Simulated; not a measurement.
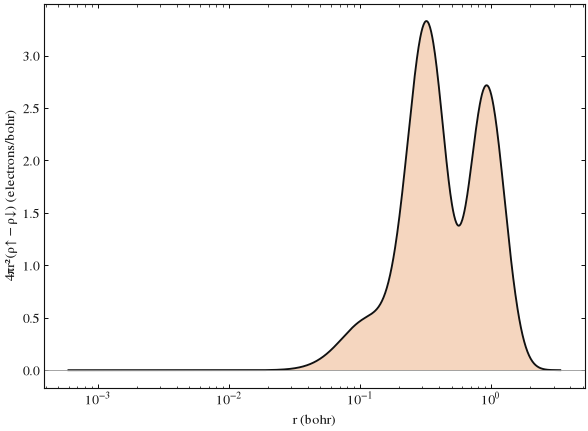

The Po⁹⁺ ion; electrons: [Xe] 4f13 5d8 (high spin). Computed with the in-house radial solver: scalar-relativistic Kohn-Sham, BLYP, spin-polarised, spherical densities, finite nucleus.

```
Z 84
configuration [Xe] 4f13 5d8
relativity scalar-relativistic
functional b88,lyp
spin polarised
nucleus finite rms 5.5628 fm
c 137.035999084
```

The plot shows the radial spin density.

Q: Describe it and give its main numbers.

Answer: The curve integrates to 3 unpaired electrons, held by 4f (+1) and 5d (+2). Its largest value, 3.33 electrons/bohr, lies near r = 0.32 bohr. Regions of the opposite sign are negligible.

The run behind this took 0.35 s of wall time on one thread (processor not recorded).
